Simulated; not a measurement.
# AlNH₅ClOF₂: geometry relaxation (part 2 of 2)

AlNH₅ClOF₂; RKS PBE0-D4/def2-SVP. The input holds or restrains some coordinates. It belongs to a series of runs on one base structure; here: pulled along the bonds that form and break, towards end A.

Geometry of the input (Å):
```
Al -0.3128  -1.6058  -0.0881
Cl 2.1920  -0.9185  0.0475
F  -0.5547  -2.7742  -1.2168
F  -0.7858  -1.7161  1.4855
H  -0.0611  1.1963  -0.0349
N  -0.9392  0.4471  -0.7154
H  1.6252  0.6917  0.4448
O  0.8902  1.7045  0.6518
H  -0.8110  0.6499  -1.6974
H  -1.8757  0.7178  -0.4481
H  0.6327  1.6075  1.5712
```

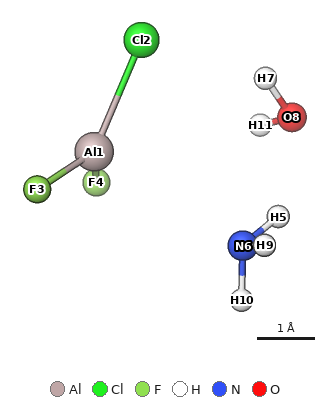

The geometry at step 15 of the log (ball-and-stick view, seen at a tilt; atoms are numbered from 1 in the order of the input).

**Trajectory as extended XYZ, continued**
```
11
Properties=species:S:1:pos:R:3:forces:R:3 step=5 energy=-28148.81832
Al    0.0587   -2.0515    0.0819    0.6669   1.4957  -0.3326
Cl    2.1443   -1.4138   -0.0221   -1.2813  -0.3693   0.1154
F    -0.5577   -2.9015   -1.1927    0.0371  -0.0692   0.1805
F    -0.7454   -1.8240    1.5153    0.1722  -0.1799  -0.2174
H    -0.4382    1.3150   -0.3407   -0.2560   0.1518  -0.2154
N    -1.1006    0.7423   -0.8683    1.6169  -1.3536   1.0350
H     1.6086    1.0870    0.5796    0.2688  -0.2135  -0.0281
O     1.3059    1.9149    0.9680   -0.8943  -0.2395   0.4147
H    -0.9291    0.7527   -1.8582   -0.3764   0.2531  -0.3187
H    -2.0415    0.7785   -0.5287   -0.5153   0.2508  -0.2131
H     0.6948    1.6008    1.6661    0.5613   0.2736  -0.4204
11
Properties=species:S:1:pos:R:3:forces:R:3 step=6 energy=-28148.91802
Al    0.0584   -2.0725    0.0849    0.8405   1.4020  -0.3297
Cl    2.1450   -1.4329   -0.0098   -1.2591  -0.3454   0.0869
F    -0.5435   -2.9799   -1.1555    0.0107   0.0010   0.1150
F    -0.7136   -1.9017    1.5379    0.0547  -0.0933  -0.1177
H    -0.5178    1.4677   -0.4311   -0.4213  -0.6881  -0.2864
N    -1.1012    0.7307   -0.8839    1.4359  -0.4010   0.9102
H     1.7146    1.0804    0.6588   -0.3975   0.8779   0.1758
O     1.2477    1.9072    0.9380   -0.1373  -1.3880   0.3455
H    -0.9904    0.8086   -1.8897   -0.3421   0.0896  -0.0329
H    -2.0612    0.8143   -0.5752   -0.1999   0.1497  -0.2536
H     0.7618    1.5785    1.7258    0.4153   0.3955  -0.6132
11
Properties=species:S:1:pos:R:3:forces:R:3 step=7 energy=-28148.84573 accepted=F
Al    0.0103   -2.0045    0.0798    0.8223   0.7780  -0.0669
Cl    2.1019   -1.3762   -0.0077   -1.2155  -0.2134   0.0356
F    -0.5039   -3.0532   -1.1000   -0.0271   0.3339   0.2203
F    -0.6717   -2.0017    1.6022    0.0756   0.1385  -0.5494
H    -0.5288    1.3778   -0.4719   -0.0971  -0.0923  -0.0384
N    -1.1687    0.7519   -0.9755    1.0754  -1.0834   0.7224
H     1.8752    1.1332    0.7588   -1.2636   1.3763  -0.0870
O     1.1838    1.8548    0.9166    0.7714  -2.2742   1.4774
H    -1.0653    0.8936   -1.9746   -0.2416   0.0716  -0.0171
H    -2.1176    0.8794   -0.6516   -0.2070   0.1908  -0.1771
H     0.8846    1.5451    1.8239    0.3070   0.7741  -1.5197
11
Properties=species:S:1:pos:R:3:forces:R:3 step=8 energy=-28148.96143
Al    0.0884   -2.0372    0.0880    0.7297   1.2695  -0.3092
Cl    2.1850   -1.4334   -0.0229   -1.2825  -0.3106   0.0630
F    -0.5403   -2.9927   -1.1052    0.0684   0.0686   0.1476
F    -0.6617   -1.8190    1.5484    0.0811  -0.0807  -0.1581
H    -0.5214    1.4315   -0.4513   -0.1442  -0.2570  -0.0539
N    -1.1255    0.7358   -0.9119    0.9977  -0.7374   0.5878
H     1.7164    1.0598    0.6689   -0.2192   0.4843   0.0784
O     1.2097    1.8462    0.9596   -0.2054  -0.9511   0.3536
H    -1.0285    0.8435   -1.9171   -0.2323   0.0760  -0.0192
H    -2.0849    0.8710   -0.6132   -0.1063   0.0899  -0.1608
H     0.7627    1.4947    1.7568    0.3129   0.3485  -0.5292
11
Properties=species:S:1:pos:R:3:forces:R:3 step=9 energy=-28148.98226
Al    0.0836   -2.0103    0.0984    0.7769   1.0662  -0.3219
Cl    2.1864   -1.4278   -0.0442   -1.3006  -0.2700   0.0822
F    -0.5468   -3.0085   -1.0635    0.0705   0.1805   0.1988
F    -0.6227   -1.8333    1.5900    0.0785  -0.0007  -0.2861
H    -0.5373    1.4343   -0.4748    0.2098   0.1111   0.2029
N    -1.1131    0.7473   -0.9558    0.3842  -1.0477   0.1995
H     1.7181    1.0481    0.6899   -0.0025   0.0859  -0.0736
O     1.1733    1.8034    0.9595   -0.3519  -0.4943   0.5321
H    -1.0608    0.9242   -1.9581   -0.1015  -0.0212   0.1230
H    -2.0758    0.8425   -0.6431   -0.0086   0.0889  -0.1001
H     0.7949    1.4802    1.8017    0.2452   0.3012  -0.5567
11
Properties=species:S:1:pos:R:3:forces:R:3 step=10 energy=-28149.00147
Al    0.0871   -1.9963    0.1187    0.8542   1.2556  -0.4701
Cl    2.1771   -1.3833   -0.0735   -1.2705  -0.3146   0.1448
F    -0.5439   -2.9898   -1.0343   -0.0053  -0.0309  -0.0078
F    -0.6381   -1.8232    1.5915    0.0407   0.0196   0.0043
H    -0.5624    1.3879   -0.4758    0.1020   0.0316   0.1132
N    -1.1498    0.7248   -0.9832    0.3841  -0.8803   0.3753
H     1.7688    1.1010    0.6792   -0.0657  -0.0354   0.0459
O     1.1217    1.7476    0.9941   -0.1063  -0.0690  -0.0358
H    -1.0530    0.8993   -1.9798   -0.0093   0.0153  -0.0207
H    -2.1206    0.8865   -0.7243    0.0330   0.0117  -0.0188
H     0.9129    1.4456    1.8875    0.0430  -0.0037  -0.1302
11
Properties=species:S:1:pos:R:3:forces:R:3 step=11 energy=-28148.94831 accepted=F
Al    0.0957   -2.0104    0.0931    0.7395   1.0174  -0.3119
Cl    2.2014   -1.4424   -0.0616   -1.3218  -0.2489   0.0832
F    -0.5500   -3.0242   -1.0479    0.0943   0.2090   0.2122
F    -0.6023   -1.7998    1.5851    0.0878  -0.0068  -0.2995
H    -0.5315    1.4262   -0.4618    0.2282   0.1400   0.1910
N    -1.1111    0.7482   -0.9504    0.3811  -1.0231   0.1408
H     1.6921    1.0221    0.6909   -0.2363   0.6415   0.0195
O     1.1857    1.8198    0.9631   -0.4360  -1.4341   0.9918
H    -1.0549    0.9377   -1.9512   -0.0816  -0.0299   0.1555
H    -2.0738    0.8584   -0.6434   -0.0258   0.0631  -0.0763
H     0.7485    1.4644    1.7842    0.5708   0.6719  -1.1064
11
Properties=species:S:1:pos:R:3:forces:R:3 step=12 energy=-28148.99699 accepted=F
Al    0.0958   -1.9970    0.1039    0.7836   1.1012  -0.3952
Cl    2.1952   -1.4143   -0.0766   -1.2989  -0.2685   0.1123
F    -0.5461   -3.0155   -1.0287    0.0506   0.1069   0.1065
F    -0.6091   -1.7921    1.5878    0.0625   0.0121  -0.1435
H    -0.5487    1.3996   -0.4660    0.1984   0.1385   0.1758
N    -1.1351    0.7388   -0.9707    0.3586  -1.0055   0.2337
H     1.7261    1.0550    0.6866   -0.0481   0.0836  -0.0079
O     1.1496    1.7758    0.9843   -0.2082  -0.3903   0.2891
H    -1.0535    0.9245   -1.9681   -0.0282   0.0039   0.0482
H    -2.1025    0.8820   -0.6933   -0.0120   0.0307  -0.0264
H     0.8281    1.4434    1.8409    0.1418   0.1874  -0.3925
11
Properties=species:S:1:pos:R:3:forces:R:3 step=13 energy=-28149.00323
Al    0.0951   -1.9900    0.1113    0.8357   1.1763  -0.4442
Cl    2.1890   -1.3941   -0.0881   -1.2812  -0.2907   0.1268
F    -0.5466   -3.0138   -1.0119    0.0189   0.0357   0.0296
F    -0.6105   -1.7848    1.5908    0.0335   0.0212  -0.0320
H    -0.5655    1.3955   -0.4685    0.1503   0.0768   0.1415
N    -1.1458    0.7339   -0.9829    0.3229  -0.9241   0.3058
H     1.7469    1.0799    0.6788   -0.0601   0.0029   0.0336
O     1.1230    1.7468    1.0003   -0.1096  -0.1528   0.0135
H    -1.0470    0.9175   -1.9781    0.0024   0.0142   0.0000
H    -2.1189    0.8903   -0.7286    0.0396   0.0036  -0.0097
H     0.8801    1.4189    1.8771    0.0476   0.0369  -0.1650
11
Properties=species:S:1:pos:R:3:forces:R:3 step=14 energy=-28149.00510
Al    0.1063   -1.9758    0.1127    0.8136   1.1388  -0.4662
Cl    2.2017   -1.3929   -0.1085   -1.2866  -0.2906   0.1258
F    -0.5548   -3.0253   -0.9770    0.0467   0.0703   0.0558
F    -0.5817   -1.7270    1.5944    0.0325   0.0189  -0.0416
H    -0.5762    1.3904   -0.4607    0.1586   0.0876   0.1353
N    -1.1464    0.7374   -0.9967    0.2725  -0.9033   0.2816
H     1.7458    1.0726    0.6788   -0.1132   0.0655   0.0567
O     1.1109    1.7247    1.0140   -0.0693  -0.2527   0.0406
H    -1.0441    0.9502   -1.9865    0.0237  -0.0001   0.0250
H    -2.1233    0.8831   -0.7477    0.0645  -0.0062  -0.0011
H     0.8616    1.3629    1.8771    0.0570   0.0719  -0.2120
11
Properties=species:S:1:pos:R:3:forces:R:3 step=15 energy=-28149.00916
Al    0.1354   -1.9407    0.1184    0.7220   1.1014  -0.4739
Cl    2.2322   -1.3890   -0.1715   -1.3125  -0.2969   0.1567
F    -0.5731   -3.0340   -0.9014    0.1107   0.1480   0.1204
F    -0.5123   -1.5986    1.6041    0.0785  -0.0200  -0.1228
H    -0.6015    1.4028   -0.4571    0.1387   0.0279   0.0960
N    -1.1493    0.7475   -1.0161    0.2469  -0.8099   0.2300
H     1.7404    1.0462    0.6901   -0.2250   0.1648   0.1174
O     1.0760    1.6625    1.0445    0.0096  -0.4183   0.1137
H    -1.0288    0.9786   -2.0016    0.0315  -0.0136   0.0991
H    -2.1347    0.8826   -0.7903    0.1085  -0.0301   0.0025
H     0.8156    1.2423    1.8811    0.0912   0.1464  -0.3391
11
Properties=species:S:1:pos:R:3:forces:R:3 step=16 energy=-28149.00665
Al    0.1624   -1.8729    0.1475    0.7520   0.8913  -0.5708
Cl    2.2575   -1.3738   -0.2614   -1.3783  -0.2569   0.2446
F    -0.5967   -3.0132   -0.7868    0.1392   0.2537   0.1824
F    -0.3910   -1.4868    1.6661    0.0869   0.0193  -0.2553
H    -0.6074    1.3785   -0.4684    0.0399  -0.0110  -0.0146
N    -1.1544    0.7611   -1.0761    0.3177  -0.6447   0.2940
H     1.7349    1.0168    0.7109   -0.3859   0.2576   0.2487
O     1.0297    1.5773    1.0902    0.0199  -0.7038   0.2140
H    -1.0285    1.0612   -2.0456    0.0421  -0.1043   0.2311
H    -2.1409    0.8865   -0.8465    0.1328  -0.0272  -0.0066
H     0.7341    1.0654    1.8702    0.2336   0.3259  -0.5675
11
Properties=species:S:1:pos:R:3:forces:R:3 step=17 energy=-28149.01176
Al    0.2062   -1.8507    0.1629    0.5692   1.2402  -0.6248
Cl    2.2800   -1.3396   -0.3325   -1.3804  -0.3866   0.3299
F    -0.6244   -2.9778   -0.7237    0.2200   0.1706   0.2068
F    -0.3460   -1.3229    1.6448    0.2044  -0.1469  -0.2488
H    -0.6210    1.4402   -0.4827    0.0355  -0.1760  -0.0389
N    -1.1456    0.7677   -1.0533    0.4303  -0.5438   0.0744
H     1.7436    1.0033    0.7440   -0.2749   0.1131   0.1632
O     0.9921    1.4978    1.1139   -0.2694  -0.8504   0.6591
H    -1.0006    0.9947   -2.0438   -0.0387  -0.0633   0.4017
H    -2.1372    0.8932   -0.8516    0.0868  -0.0348  -0.0235
H     0.6528    0.8944    1.8222    0.4172   0.6779  -0.8990
11
Properties=species:S:1:pos:R:3:forces:R:3 step=18 energy=-28149.02222 accepted=F
Al    0.1851   -1.8033    0.1523    0.7194   0.7394  -0.3286
Cl    2.2534   -1.3097   -0.3475   -1.2981  -0.2620   0.2065
F    -0.5719   -3.0586   -0.6267    0.1125   0.4073   0.1019
F    -0.2694   -1.3736    1.7022    0.0689   0.0776  -0.4071
H    -0.6034    1.4740   -0.5003    0.0075  -0.1893  -0.0548
N    -1.1605    0.8153   -1.0582    0.4876  -0.5963   0.0498
H     1.7541    1.0166    0.7642   -0.1518   0.0177   0.1051
O     0.9741    1.4636    1.1266   -0.4729  -0.7820   0.4456
H    -0.9882    1.0014   -2.0553   -0.0859  -0.0544   0.4977
H    -2.1471    0.9974   -0.8705    0.1312  -0.0571  -0.0448
H     0.5737    0.7771    1.7133    0.4816   0.6991  -0.5713
11
Properties=species:S:1:pos:R:3:forces:R:3 step=19 energy=-28149.05475
Al    0.2019   -1.8058    0.1563    0.6382   0.9416  -0.5025
Cl    2.2675   -1.3264   -0.3731   -1.3013  -0.2892   0.2852
F    -0.6025   -3.0132   -0.6474    0.1564   0.2988   0.1451
F    -0.2745   -1.3216    1.6803    0.1076  -0.0427  -0.3085
H    -0.6134    1.4333   -0.5032    0.0153  -0.1316  -0.0253
N    -1.1581    0.7903   -1.0882    0.4602  -0.6001   0.1525
H     1.7353    0.9769    0.7787   -0.1586   0.0738   0.0816
O     0.9608    1.4476    1.1242   -0.1406  -0.4534   0.2628
H    -1.0071    1.0347   -2.0727   -0.0349  -0.0849   0.3619
H    -2.1458    0.9341   -0.8805    0.0837  -0.0270  -0.0244
H     0.6355    0.8502    1.8256    0.1740   0.3148  -0.4285
11
Properties=species:S:1:pos:R:3:forces:R:3 step=20 energy=-28149.06708
Al    0.2351   -1.7648    0.1809    0.5220   0.8429  -0.6966
Cl    2.2869   -1.3139   -0.4136   -1.2960  -0.2833   0.3504
F    -0.6299   -2.9424   -0.6072    0.2318   0.2934   0.2022
F    -0.2036   -1.2611    1.7111    0.1058  -0.0571  -0.2777
H    -0.6026    1.3821   -0.5120   -0.0423  -0.0559  -0.0623
N    -1.1715    0.7811   -1.1194    0.5313  -0.5443   0.2332
H     1.7257    0.9453    0.8100   -0.0575   0.0608   0.0487
O     0.9396    1.3987    1.1467   -0.1574  -0.2921   0.0541
H    -1.0146    1.0570   -2.0944   -0.0266  -0.1159   0.3591
H    -2.1532    0.9483   -0.9017    0.0891  -0.0350  -0.0177
H     0.5878    0.7700    1.7997    0.0999   0.1864  -0.1934
11
Properties=species:S:1:pos:R:3:forces:R:3 step=21 energy=-28149.07030
Al    0.2494   -1.7400    0.1892    0.5289   0.8446  -0.7513
Cl    2.2882   -1.3026   -0.4546   -1.2773  -0.3025   0.3734
F    -0.6345   -2.9350   -0.5544    0.2515   0.3535   0.2066
F    -0.1488   -1.2212    1.7269    0.0527  -0.1273  -0.2404
H    -0.6225    1.4571   -0.5290   -0.0799  -0.2307  -0.1191
N    -1.1594    0.8046   -1.1164    0.5076  -0.4874   0.2583
H     1.7253    0.9170    0.8436   -0.0800   0.0824   0.0407
O     0.9082    1.3406    1.1429   -0.0090  -0.0763  -0.0891
H    -1.0021    1.0423   -2.1015   -0.0353  -0.0854   0.3651
H    -2.1512    0.9377   -0.9180    0.1229  -0.0157  -0.0286
H     0.5472    0.6995    1.7715    0.0179   0.0447  -0.0157
11
Properties=species:S:1:pos:R:3:forces:R:3 step=22 energy=-28149.07881
Al    0.2388   -1.7365    0.2034    0.7560   0.9969  -0.9124
Cl    2.2563   -1.2679   -0.4848   -1.2459  -0.3296   0.4091
F    -0.6403   -2.9207   -0.5403    0.0710   0.1148   0.0726
F    -0.1334   -1.2479    1.7483   -0.0018  -0.0197  -0.0181
H    -0.6155    1.4500   -0.5295   -0.0719  -0.1749  -0.0862
N    -1.1575    0.8052   -1.1178    0.5545  -0.6190   0.4008
H     1.7279    0.9392    0.8462   -0.0563   0.0423   0.0342
O     0.9010    1.3364    1.1518   -0.0722  -0.0618  -0.0752
H    -0.9755    1.0186   -2.0996   -0.0246  -0.0294   0.1906
H    -2.1487    0.9518   -0.9380    0.0481   0.0124  -0.0145
H     0.5467    0.6720    1.7603    0.0431   0.0681  -0.0009
11
Properties=species:S:1:pos:R:3:forces:R:3 step=23 energy=-28149.08045
Al    0.2391   -1.7372    0.2025    0.7941   1.0418  -0.8999
Cl    2.2548   -1.2677   -0.4932   -1.2537  -0.3117   0.4134
F    -0.6430   -2.9106   -0.5477    0.0204   0.0358   0.0243
F    -0.1218   -1.2640    1.7522   -0.0055   0.0035   0.0378
H    -0.6196    1.4369   -0.5243   -0.0135  -0.0783  -0.0041
N    -1.1680    0.8019   -1.1118    0.5216  -0.7106   0.3782
H     1.7114    0.9407    0.8292   -0.0350   0.0373   0.0416
O     0.8950    1.3417    1.1567   -0.0776  -0.0759  -0.0755
H    -0.9524    0.9882   -2.0906   -0.0357   0.0042   0.1217
H    -2.1577    0.9841   -0.9597    0.0496  -0.0123  -0.0118
H     0.5621    0.6863    1.7868    0.0352   0.0662  -0.0255
11
Properties=species:S:1:pos:R:3:forces:R:3 step=24 energy=-28149.08283
Al    0.2429   -1.7192    0.2114    0.7953   1.0352  -0.8782
Cl    2.2587   -1.2705   -0.4989   -1.2422  -0.2928   0.4313
F    -0.6482   -2.8834   -0.5423    0.0061   0.0286   0.0117
F    -0.1081   -1.2793    1.7742    0.0093   0.0058   0.0115
H    -0.6424    1.4434   -0.5301    0.0420  -0.0249   0.0549
N    -1.1723    0.8040   -1.1250    0.4683  -0.7605   0.4096
H     1.7200    0.9298    0.8392   -0.0419   0.0379   0.0340
O     0.8843    1.3124    1.1389   -0.0295  -0.0155  -0.1273
H    -0.9507    1.0031   -2.0977   -0.0118   0.0007   0.0227
H    -2.1656    0.9693   -0.9829    0.0091  -0.0050  -0.0045
H     0.5812    0.6906    1.8132   -0.0047  -0.0096   0.0345
```

**Summary**

| quantity | value |
| --- | --- |
| outcome | converged under the restraints of the input |
| total energy | −28149.0829 eV |
| mean-field energy | −28148.8999 eV |
| largest force (length of the vector) at the end, held atoms and coordinates included | 1.573 eV/Å |
| hardware | 2 threads of Arm Neoverse V1, 24 GiB of memory available, shared host |
| wall time | 1.7 min (CPU time 3.3 min) |
| peak memory | 0.28 GiB |
